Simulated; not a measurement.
## Molecular dynamics of AlH$_{3}$ClF (part 1 of 3)

AlH$_{3}$ClF, computed with RKS BLYP-D4/def2-SVP.

It belongs to a series of runs on one base structure; here: dynamics from the highest image of the converged band. Figures and captions count atoms from 1; the log counts them from 0 in places.

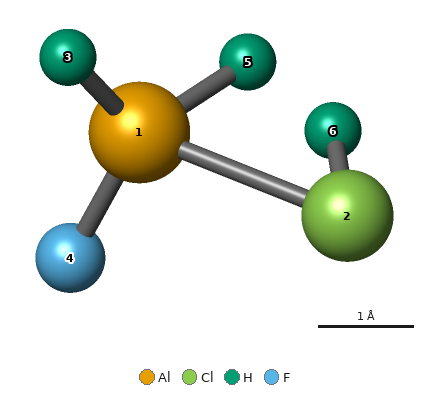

*The structure as given in the input (ball-and-stick view, seen at a tilt; atoms are numbered from 1 in the order of the input). Sticks mark near contacts.*

Bond lengths as drawn: Al–Cl 2.54 Å, Al–F 1.68 Å, Al–H 1.58 to 1.65 Å and Cl–H 1.41 Å.

Key numbers:

| quantity | value |
| --- | --- |
| outcome | finished |
| mean temperature over the second half | 286 K |
| trajectory | 200 steps, 100 fs |
| ensemble | nve |
| temperature in the input | 300.0 K |
| time step | 0.5 fs |
| potential energy (last step) | −21878.3729 eV |
| mean-field energy (last step) | −21878.1915 eV |
| largest force (length of the vector) (last step) | 1.257 eV/Å |
| hardware | 1 thread of Arm Neoverse V1, 24 GiB of memory available, shared host |
| wall time | 4.8 min |
| peak memory | 0.11 GiB |

Remarks:

So short a trajectory is not equilibrated.

The input:
```yaml
crystal:
  periodic: [false, false, false]
  atoms:
    - { symbol: Al, position_ang: [0.051813, -0.413684, -0.126457] }
    - { symbol: Cl, position_ang: [-0.005125, 0.032737, 2.36946] }
    - { symbol: H, position_ang: [1.367086, 0.218257, -0.722537] }
    - { symbol: F, position_ang: [-1.457747, 0.057273, -0.699133] }
    - { symbol: H, position_ang: [0.062605, -1.928405, 0.533642] }
    - { symbol: H, position_ang: [0.012769, -1.231778, 1.745026] }
basis:
  gaussian: { orbitals: def2-SVP }
hamiltonian:
  xc: blyp
  dispersion: d4
md:
  timestep: 0.5
  n_steps: 200
  ensemble: nve
  temperature: 300.0
  initial_velocities: maxwell_boltzmann
  seed: 5770
```

Launched with:
```bash
dft run input.yaml --threads 1 --pin off --max-ram 2048MiB --backend cpu --events-out ev --progress --plain --runs-dir out
```

Log:
```
Engine: dft, aarch64-unknown-linux-gnu
Functional definition: BLYP
  parameter beta = 0.0042
  parameter a = 0.04918
  parameter b = 0.132
  parameter c = 0.2533
  parameter d = 0.349
  exchange = b88_x(beta = beta)
  correlation = lyp_c(a = a, b = b, c = c, d = d)
710 factors; their error is unknown
mean field evaluation 1: about -21875.3002 eV, gradient 4.0e1 eV
mean field evaluation 2: about -21857.8512 eV, gradient 1.1e2 eV
mean field evaluation 4: about -21878.2280 eV, gradient 3.1e0 eV
mean field evaluation 8: about -21878.2161 eV, gradient 1.0e-1 eV
mean field -21878.21610781 eV, -804.0096123746 hartree, gradient 6.3e-5 eV, S^2 0.000000; 0 other end points of the search recorded, 0 dependent functions left out
the calculation of the forces begins
reference -21878.21641754 eV, -804.0096237568 hartree; 21, 21 occupied and 44, 44 virtual orbitals, 710 factors
md step     0: t =     0.00 fs  T =   300.0 K  F+E_penalty+E_count = -21878.41862890 eV  E_kin = 0.155112 eV  conserved = -21878.26351690 eV  (24 SCF iters)
these checks for a lower state are left out or cut short: starts, cluster_reference, orbital_swaps, neighbouring_geometries, increment
710 factors; their error is unknown
mean field evaluation 16: about -21878.2560 eV, gradient 4.6e-1 eV
mean field -21878.21527640 eV, -804.0095818208 hartree, gradient 2.7e-5 eV, S^2 0.000000; 0 other end points of the search recorded, 0 dependent functions left out
the calculation of the forces begins
reference -21878.21558630 eV, -804.0095932094 hartree; 21, 21 occupied and 44, 44 virtual orbitals, 710 factors
md step     1: t =     0.50 fs  T =   298.1 K  F+E_penalty+E_count = -21878.41762880 eV  E_kin = 0.154117 eV  conserved = -21878.26351142 eV  (28 SCF iters, 3 dispersion substeps)
[... from here on the SCF iterations and repeated set-up lines of each step are left out, up to the last step ...]
md step     2: t =     1.00 fs  T =   292.8 K  F+E_penalty+E_count = -21878.41486720 eV  E_kin = 0.151366 eV  conserved = -21878.26350114 eV  (28 SCF iters, 3 dispersion substeps)
md step     3: t =     1.50 fs  T =   284.3 K  F+E_penalty+E_count = -21878.41049840 eV  E_kin = 0.147012 eV  conserved = -21878.26348685 eV  (28 SCF iters, 3 dispersion substeps)
md step     4: t =     2.00 fs  T =   273.2 K  F+E_penalty+E_count = -21878.40473960 eV  E_kin = 0.141270 eV  conserved = -21878.26346993 eV  (27 SCF iters, 3 dispersion substeps)
md step     5: t =     2.50 fs  T =   259.9 K  F+E_penalty+E_count = -21878.39785132 eV  E_kin = 0.134400 eV  conserved = -21878.26345167 eV  (27 SCF iters, 3 dispersion substeps)
md step     6: t =     3.00 fs  T =   245.0 K  F+E_penalty+E_count = -21878.39011658 eV  E_kin = 0.126683 eV  conserved = -21878.26343336 eV  (28 SCF iters, 3 dispersion substeps)
md step     7: t =     3.50 fs  T =   229.0 K  F+E_penalty+E_count = -21878.38182003 eV  E_kin = 0.118404 eV  conserved = -21878.26341618 eV  (28 SCF iters, 3 dispersion substeps)
md step     8: t =     4.00 fs  T =   212.4 K  F+E_penalty+E_count = -21878.37322931 eV  E_kin = 0.109828 eV  conserved = -21878.26340106 eV  (28 SCF iters, 3 dispersion substeps)
md step     9: t =     4.50 fs  T =   195.7 K  F+E_penalty+E_count = -21878.36458045 eV  E_kin = 0.101192 eV  conserved = -21878.26338861 eV  (28 SCF iters, 3 dispersion substeps)
md step    10: t =     5.00 fs  T =   179.3 K  F+E_penalty+E_count = -21878.35606777 eV  E_kin = 0.092689 eV  conserved = -21878.26337875 eV  (28 SCF iters, 3 dispersion substeps)
md step    11: t =     5.50 fs  T =   163.4 K  F+E_penalty+E_count = -21878.34784091 eV  E_kin = 0.084469 eV  conserved = -21878.26337203 eV  (28 SCF iters, 3 dispersion substeps)
md step    12: t =     6.00 fs  T =   148.2 K  F+E_penalty+E_count = -21878.34000406 eV  E_kin = 0.076636 eV  conserved = -21878.26336783 eV  (28 SCF iters, 3 dispersion substeps)
md step    13: t =     6.50 fs  T =   133.9 K  F+E_penalty+E_count = -21878.33262274 eV  E_kin = 0.069257 eV  conserved = -21878.26336545 eV  (28 SCF iters, 3 dispersion substeps)
md step    14: t =     7.00 fs  T =   120.6 K  F+E_penalty+E_count = -21878.32573324 eV  E_kin = 0.062369 eV  conserved = -21878.26336430 eV  (28 SCF iters, 3 dispersion substeps)
md step    15: t =     7.50 fs  T =   108.3 K  F+E_penalty+E_count = -21878.31935375 eV  E_kin = 0.055990 eV  conserved = -21878.26336350 eV  (28 SCF iters, 3 dispersion substeps)
md step    16: t =     8.00 fs  T =    97.0 K  F+E_penalty+E_count = -21878.31349729 eV  E_kin = 0.050135 eV  conserved = -21878.26336233 eV  (28 SCF iters, 3 dispersion substeps)
md step    17: t =     8.50 fs  T =    86.7 K  F+E_penalty+E_count = -21878.30818315 eV  E_kin = 0.044823 eV  conserved = -21878.26335994 eV  (25 SCF iters, 3 dispersion substeps)
md step    18: t =     9.00 fs  T =    77.5 K  F+E_penalty+E_count = -21878.30344768 eV  E_kin = 0.040091 eV  conserved = -21878.26335634 eV  (21 SCF iters, 3 dispersion substeps)
md step    19: t =     9.50 fs  T =    69.6 K  F+E_penalty+E_count = -21878.29934948 eV  E_kin = 0.035998 eV  conserved = -21878.26335132 eV  (21 SCF iters, 3 dispersion substeps)
md step    20: t =    10.00 fs  T =    63.1 K  F+E_penalty+E_count = -21878.29597165 eV  E_kin = 0.032627 eV  conserved = -21878.26334483 eV  (21 SCF iters, 3 dispersion substeps)
md step    21: t =    10.50 fs  T =    58.2 K  F+E_penalty+E_count = -21878.29341900 eV  E_kin = 0.030081 eV  conserved = -21878.26333751 eV  (21 SCF iters, 3 dispersion substeps)
md step    22: t =    11.00 fs  T =    55.1 K  F+E_penalty+E_count = -21878.29180870 eV  E_kin = 0.028479 eV  conserved = -21878.26333012 eV  (21 SCF iters, 3 dispersion substeps)
md step    23: t =    11.50 fs  T =    54.0 K  F+E_penalty+E_count = -21878.29125732 eV  E_kin = 0.027933 eV  conserved = -21878.26332390 eV  (21 SCF iters, 3 dispersion substeps)
md step    24: t =    12.00 fs  T =    55.2 K  F+E_penalty+E_count = -21878.29186353 eV  E_kin = 0.028544 eV  conserved = -21878.26331983 eV  (21 SCF iters, 3 dispersion substeps)
md step    25: t =    12.50 fs  T =    58.7 K  F+E_penalty+E_count = -21878.29369109 eV  E_kin = 0.030372 eV  conserved = -21878.26331921 eV  (21 SCF iters, 3 dispersion substeps)
md step    26: t =    13.00 fs  T =    64.7 K  F+E_penalty+E_count = -21878.29675185 eV  E_kin = 0.033430 eV  conserved = -21878.26332229 eV  (21 SCF iters, 3 dispersion substeps)
md step    27: t =    13.50 fs  T =    72.9 K  F+E_penalty+E_count = -21878.30099604 eV  E_kin = 0.037666 eV  conserved = -21878.26332955 eV  (21 SCF iters, 3 dispersion substeps)
md step    28: t =    14.00 fs  T =    83.1 K  F+E_penalty+E_count = -21878.30630738 eV  E_kin = 0.042967 eV  conserved = -21878.26334073 eV  (21 SCF iters, 3 dispersion substeps)
md step    29: t =    14.50 fs  T =    95.1 K  F+E_penalty+E_count = -21878.31250774 eV  E_kin = 0.049152 eV  conserved = -21878.26335525 eV  (22 SCF iters, 3 dispersion substeps)
md step    30: t =    15.00 fs  T =   108.3 K  F+E_penalty+E_count = -21878.31936841 eV  E_kin = 0.055997 eV  conserved = -21878.26337129 eV  (28 SCF iters, 3 dispersion substeps)
md step    31: t =    15.50 fs  T =   122.3 K  F+E_penalty+E_count = -21878.32663084 eV  E_kin = 0.063243 eV  conserved = -21878.26338809 eV  (28 SCF iters, 3 dispersion substeps)
md step    32: t =    16.00 fs  T =   136.6 K  F+E_penalty+E_count = -21878.33402675 eV  E_kin = 0.070623 eV  conserved = -21878.26340411 eV  (28 SCF iters, 3 dispersion substeps)
md step    33: t =    16.50 fs  T =   150.6 K  F+E_penalty+E_count = -21878.34130110 eV  E_kin = 0.077883 eV  conserved = -21878.26341810 eV  (28 SCF iters, 3 dispersion substeps)
md step    34: t =    17.00 fs  T =   164.0 K  F+E_penalty+E_count = -21878.34823077 eV  E_kin = 0.084802 eV  conserved = -21878.26342917 eV  (28 SCF iters, 3 dispersion substeps)
md step    35: t =    17.50 fs  T =   176.4 K  F+E_penalty+E_count = -21878.35463791 eV  E_kin = 0.091201 eV  conserved = -21878.26343702 eV  (28 SCF iters, 3 dispersion substeps)
md step    36: t =    18.00 fs  T =   187.5 K  F+E_penalty+E_count = -21878.36039597 eV  E_kin = 0.096954 eV  conserved = -21878.26344206 eV  (28 SCF iters, 3 dispersion substeps)
md step    37: t =    18.50 fs  T =   197.2 K  F+E_penalty+E_count = -21878.36542746 eV  E_kin = 0.101983 eV  conserved = -21878.26344398 eV  (28 SCF iters, 3 dispersion substeps)
md step    38: t =    19.00 fs  T =   205.5 K  F+E_penalty+E_count = -21878.36969959 eV  E_kin = 0.106256 eV  conserved = -21878.26344403 eV  (25 SCF iters, 3 dispersion substeps)
md step    39: t =    19.50 fs  T =   212.3 K  F+E_penalty+E_count = -21878.37321178 eV  E_kin = 0.109769 eV  conserved = -21878.26344285 eV  (28 SCF iters, 3 dispersion substeps)
md step    40: t =    20.00 fs  T =   217.7 K  F+E_penalty+E_count = -21878.37598443 eV  E_kin = 0.112543 eV  conserved = -21878.26344115 eV  (28 SCF iters, 3 dispersion substeps)
md step    41: t =    20.50 fs  T =   221.7 K  F+E_penalty+E_count = -21878.37804737 eV  E_kin = 0.114608 eV  conserved = -21878.26343953 eV  (28 SCF iters, 3 dispersion substeps)
md step    42: t =    21.00 fs  T =   224.3 K  F+E_penalty+E_count = -21878.37943050 eV  E_kin = 0.115992 eV  conserved = -21878.26343835 eV  (28 SCF iters, 3 dispersion substeps)
md step    43: t =    21.50 fs  T =   225.7 K  F+E_penalty+E_count = -21878.38015748 eV  E_kin = 0.116720 eV  conserved = -21878.26343780 eV  (28 SCF iters, 3 dispersion substeps)
md step    44: t =    22.00 fs  T =   225.9 K  F+E_penalty+E_count = -21878.38024265 eV  E_kin = 0.116805 eV  conserved = -21878.26343783 eV  (28 SCF iters, 3 dispersion substeps)
md step    45: t =    22.50 fs  T =   224.8 K  F+E_penalty+E_count = -21878.37969095 eV  E_kin = 0.116253 eV  conserved = -21878.26343834 eV  (28 SCF iters, 3 dispersion substeps)
md step    46: t =    23.00 fs  T =   222.5 K  F+E_penalty+E_count = -21878.37850012 eV  E_kin = 0.115061 eV  conserved = -21878.26343903 eV  (28 SCF iters, 3 dispersion substeps)
md step    47: t =    23.50 fs  T =   219.0 K  F+E_penalty+E_count = -21878.37666469 eV  E_kin = 0.113225 eV  conserved = -21878.26343950 eV  (28 SCF iters, 3 dispersion substeps)
md step    48: t =    24.00 fs  T =   214.2 K  F+E_penalty+E_count = -21878.37418153 eV  E_kin = 0.110742 eV  conserved = -21878.26343951 eV  (28 SCF iters, 3 dispersion substeps)
md step    49: t =    24.50 fs  T =   208.1 K  F+E_penalty+E_count = -21878.37105545 eV  E_kin = 0.107617 eV  conserved = -21878.26343857 eV  (28 SCF iters, 3 dispersion substeps)
md step    50: t =    25.00 fs  T =   200.9 K  F+E_penalty+E_count = -21878.36730587 eV  E_kin = 0.103870 eV  conserved = -21878.26343630 eV  (28 SCF iters, 3 dispersion substeps)
md step    51: t =    25.50 fs  T =   192.5 K  F+E_penalty+E_count = -21878.36297317 eV  E_kin = 0.099541 eV  conserved = -21878.26343235 eV  (28 SCF iters, 3 dispersion substeps)
md step    52: t =    26.00 fs  T =   183.2 K  F+E_penalty+E_count = -21878.35812437 eV  E_kin = 0.094698 eV  conserved = -21878.26342637 eV  (28 SCF iters, 3 dispersion substeps)
md step    53: t =    26.50 fs  T =   173.0 K  F+E_penalty+E_count = -21878.35285780 eV  E_kin = 0.089440 eV  conserved = -21878.26341824 eV  (28 SCF iters, 3 dispersion substeps)
md step    54: t =    27.00 fs  T =   162.3 K  F+E_penalty+E_count = -21878.34730512 eV  E_kin = 0.083897 eV  conserved = -21878.26340803 eV  (28 SCF iters, 3 dispersion substeps)
md step    55: t =    27.50 fs  T =   151.3 K  F+E_penalty+E_count = -21878.34163019 eV  E_kin = 0.078234 eV  conserved = -21878.26339606 eV  (28 SCF iters, 3 dispersion substeps)
md step    56: t =    28.00 fs  T =   140.5 K  F+E_penalty+E_count = -21878.33602366 eV  E_kin = 0.072641 eV  conserved = -21878.26338287 eV  (25 SCF iters, 3 dispersion substeps)
md step    57: t =    28.50 fs  T =   130.2 K  F+E_penalty+E_count = -21878.33069353 eV  E_kin = 0.067324 eV  conserved = -21878.26336952 eV  (28 SCF iters, 3 dispersion substeps)
md step    58: t =    29.00 fs  T =   120.9 K  F+E_penalty+E_count = -21878.32585086 eV  E_kin = 0.062494 eV  conserved = -21878.26335719 eV  (28 SCF iters, 3 dispersion substeps)
md step    59: t =    29.50 fs  T =   112.8 K  F+E_penalty+E_count = -21878.32169272 eV  E_kin = 0.058346 eV  conserved = -21878.26334665 eV  (21 SCF iters, 3 dispersion substeps)
md step    60: t =    30.00 fs  T =   106.5 K  F+E_penalty+E_count = -21878.31838564 eV  E_kin = 0.055047 eV  conserved = -21878.26333899 eV  (21 SCF iters, 3 dispersion substeps)
md step    61: t =    30.50 fs  T =   102.0 K  F+E_penalty+E_count = -21878.31604984 eV  E_kin = 0.052715 eV  conserved = -21878.26333495 eV  (21 SCF iters, 3 dispersion substeps)
md step    62: t =    31.00 fs  T =    99.4 K  F+E_penalty+E_count = -21878.31474847 eV  E_kin = 0.051414 eV  conserved = -21878.26333484 eV  (21 SCF iters, 3 dispersion substeps)
md step    63: t =    31.50 fs  T =    98.9 K  F+E_penalty+E_count = -21878.31448334 eV  E_kin = 0.051145 eV  conserved = -21878.26333841 eV  (21 SCF iters, 3 dispersion substeps)
md step    64: t =    32.00 fs  T =   100.3 K  F+E_penalty+E_count = -21878.31519826 eV  E_kin = 0.051853 eV  conserved = -21878.26334507 eV  (28 SCF iters, 3 dispersion substeps)
md step    65: t =    32.50 fs  T =   103.3 K  F+E_penalty+E_count = -21878.31678880 eV  E_kin = 0.053435 eV  conserved = -21878.26335382 eV  (28 SCF iters, 3 dispersion substeps)
md step    66: t =    33.00 fs  T =   107.8 K  F+E_penalty+E_count = -21878.31911707 eV  E_kin = 0.055754 eV  conserved = -21878.26336342 eV  (28 SCF iters, 3 dispersion substeps)
md step    67: t =    33.50 fs  T =   113.4 K  F+E_penalty+E_count = -21878.32202922 eV  E_kin = 0.058656 eV  conserved = -21878.26337319 eV  (28 SCF iters, 3 dispersion substeps)
md step    68: t =    34.00 fs  T =   119.9 K  F+E_penalty+E_count = -21878.32537073 eV  E_kin = 0.061989 eV  conserved = -21878.26338222 eV  (28 SCF iters, 3 dispersion substeps)
md step    69: t =    34.50 fs  T =   126.9 K  F+E_penalty+E_count = -21878.32899969 eV  E_kin = 0.065610 eV  conserved = -21878.26338981 eV  (28 SCF iters, 3 dispersion substeps)
md step    70: t =    35.00 fs  T =   134.2 K  F+E_penalty+E_count = -21878.33279545 eV  E_kin = 0.069400 eV  conserved = -21878.26339586 eV  (28 SCF iters, 3 dispersion substeps)
md step    71: t =    35.50 fs  T =   141.7 K  F+E_penalty+E_count = -21878.33666131 eV  E_kin = 0.073261 eV  conserved = -21878.26340048 eV  (28 SCF iters, 3 dispersion substeps)
md step    72: t =    36.00 fs  T =   149.2 K  F+E_penalty+E_count = -21878.34052307 eV  E_kin = 0.077119 eV  conserved = -21878.26340398 eV  (28 SCF iters, 3 dispersion substeps)
md step    73: t =    36.50 fs  T =   156.5 K  F+E_penalty+E_count = -21878.34432418 eV  E_kin = 0.080917 eV  conserved = -21878.26340686 eV  (28 SCF iters, 3 dispersion substeps)
md step    74: t =    37.00 fs  T =   163.6 K  F+E_penalty+E_count = -21878.34801873 eV  E_kin = 0.084609 eV  conserved = -21878.26340945 eV  (28 SCF iters, 3 dispersion substeps)
md step    75: t =    37.50 fs  T =   170.5 K  F+E_penalty+E_count = -21878.35156454 eV  E_kin = 0.088152 eV  conserved = -21878.26341216 eV  (28 SCF iters, 3 dispersion substeps)
md step    76: t =    38.00 fs  T =   177.0 K  F+E_penalty+E_count = -21878.35491685 eV  E_kin = 0.091501 eV  conserved = -21878.26341540 eV  (25 SCF iters, 3 dispersion substeps)
md step    77: t =    38.50 fs  T =   183.0 K  F+E_penalty+E_count = -21878.35802331 eV  E_kin = 0.094604 eV  conserved = -21878.26341919 eV  (28 SCF iters, 3 dispersion substeps)
md step    78: t =    39.00 fs  T =   188.4 K  F+E_penalty+E_count = -21878.36082193 eV  E_kin = 0.097398 eV  conserved = -21878.26342358 eV  (27 SCF iters, 3 dispersion substeps)
md step    79: t =    39.50 fs  T =   193.0 K  F+E_penalty+E_count = -21878.36324068 eV  E_kin = 0.099812 eV  conserved = -21878.26342844 eV  (27 SCF iters, 3 dispersion substeps)
md step    80: t =    40.00 fs  T =   196.8 K  F+E_penalty+E_count = -21878.36519975 eV  E_kin = 0.101766 eV  conserved = -21878.26343350 eV  (28 SCF iters, 3 dispersion substeps)
md step    81: t =    40.50 fs  T =   199.6 K  F+E_penalty+E_count = -21878.36661581 eV  E_kin = 0.103177 eV  conserved = -21878.26343838 eV  (28 SCF iters, 3 dispersion substeps)
md step    82: t =    41.00 fs  T =   201.1 K  F+E_penalty+E_count = -21878.36740829 eV  E_kin = 0.103966 eV  conserved = -21878.26344260 eV  (28 SCF iters, 3 dispersion substeps)
md step    83: t =    41.50 fs  T =   201.3 K  F+E_penalty+E_count = -21878.36750705 eV  E_kin = 0.104061 eV  conserved = -21878.26344563 eV  (28 SCF iters, 3 dispersion substeps)
md step    84: t =    42.00 fs  T =   200.0 K  F+E_penalty+E_count = -21878.36686103 eV  E_kin = 0.103414 eV  conserved = -21878.26344692 eV  (28 SCF iters, 3 dispersion substeps)
md step    85: t =    42.50 fs  T =   197.3 K  F+E_penalty+E_count = -21878.36544704 eV  E_kin = 0.102001 eV  conserved = -21878.26344592 eV  (28 SCF iters, 3 dispersion substeps)
md step    86: t =    43.00 fs  T =   193.1 K  F+E_penalty+E_count = -21878.36327800 eV  E_kin = 0.099836 eV  conserved = -21878.26344238 eV  (28 SCF iters, 3 dispersion substeps)
md step    87: t =    43.50 fs  T =   187.6 K  F+E_penalty+E_count = -21878.36040845 eV  E_kin = 0.096972 eV  conserved = -21878.26343606 eV  (28 SCF iters, 3 dispersion substeps)
md step    88: t =    44.00 fs  T =   180.9 K  F+E_penalty+E_count = -21878.35693740 eV  E_kin = 0.093510 eV  conserved = -21878.26342702 eV  (28 SCF iters, 3 dispersion substeps)
md step    89: t =    44.50 fs  T =   173.3 K  F+E_penalty+E_count = -21878.35300647 eV  E_kin = 0.089591 eV  conserved = -21878.26341582 eV  (28 SCF iters, 3 dispersion substeps)
md step    90: t =    45.00 fs  T =   165.2 K  F+E_penalty+E_count = -21878.34879241 eV  E_kin = 0.085389 eV  conserved = -21878.26340312 eV  (27 SCF iters, 3 dispersion substeps)
md step    91: t =    45.50 fs  T =   156.9 K  F+E_penalty+E_count = -21878.34449501 eV  E_kin = 0.081105 eV  conserved = -21878.26339005 eV  (28 SCF iters, 3 dispersion substeps)
md step    92: t =    46.00 fs  T =   148.8 K  F+E_penalty+E_count = -21878.34032029 eV  E_kin = 0.076942 eV  conserved = -21878.26337801 eV  (28 SCF iters, 3 dispersion substeps)
md step    93: t =    46.50 fs  T =   141.4 K  F+E_penalty+E_count = -21878.33646089 eV  E_kin = 0.073093 eV  conserved = -21878.26336777 eV  (28 SCF iters, 3 dispersion substeps)
md step    94: t =    47.00 fs  T =   134.8 K  F+E_penalty+E_count = -21878.33307900 eV  E_kin = 0.069719 eV  conserved = -21878.26336033 eV  (25 SCF iters, 3 dispersion substeps)
md step    95: t =    47.50 fs  T =   129.5 K  F+E_penalty+E_count = -21878.33029156 eV  E_kin = 0.066936 eV  conserved = -21878.26335602 eV  (28 SCF iters, 3 dispersion substeps)
md step    96: t =    48.00 fs  T =   125.3 K  F+E_penalty+E_count = -21878.32816407 eV  E_kin = 0.064809 eV  conserved = -21878.26335528 eV  (28 SCF iters, 3 dispersion substeps)
md step    97: t =    48.50 fs  T =   122.5 K  F+E_penalty+E_count = -21878.32671095 eV  E_kin = 0.063354 eV  conserved = -21878.26335708 eV  (28 SCF iters, 3 dispersion substeps)
md step    98: t =    49.00 fs  T =   121.0 K  F+E_penalty+E_count = -21878.32590723 eV  E_kin = 0.062547 eV  conserved = -21878.26336025 eV  (28 SCF iters, 3 dispersion substeps)
md step    99: t =    49.50 fs  T =   120.6 K  F+E_penalty+E_count = -21878.32570518 eV  E_kin = 0.062342 eV  conserved = -21878.26336334 eV  (28 SCF iters, 3 dispersion substeps)
```
